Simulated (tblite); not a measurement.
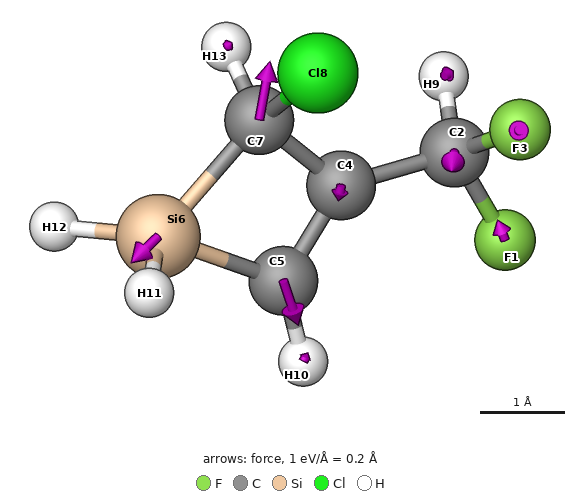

Starting geometry of C4H5ClF2Si with the computed forces as purple arrows. Style: ball-and-stick. Shown at a tilt.

Method: GFN2-xTB geometry optimisation, gas phase (tblite 0.8.0). 

Is this structure relaxed? If not, where do the atoms go?

Answer. It isn't relaxed: the largest force vector, on C7, is 3.64 eV/Å. The final displacements have little in common with the starting forces (cosine between the two patterns 0.23). The largest moves after the best rigid fit, 1.93 Å, are those of F1 and F3. By element the largest moves are F 1.93 Å, H 1.68 Å, Cl 0.52 Å, C 0.29 Å, Si 0.08 Å. Among the contacts that change: Si6–C7 1.840 → 1.951 Å, C2–F3 1.413 → 1.355 Å, C5–Si6 1.838 → 1.894 Å, C4–C7 1.472 → 1.499 Å. Bond angles that change, for instance: Si6–C5–H10 130.1° → 139.1°, C5–C4–C7 97.1° → 105.8°, F1–C2–H9 115.8° → 107.3°. Among other motions, torsion angles change about C2–C4 by about 110°. The energy falls by 15.6 kcal/mol in 127 geometry steps.

Time and hardware: the GFN2-xTB geometry optimisation behind this (13 atoms in its input) took 0.8 s on one thread of Arm Neoverse V2, with a peak memory of 0.18 GiB. The host was shared with other jobs.
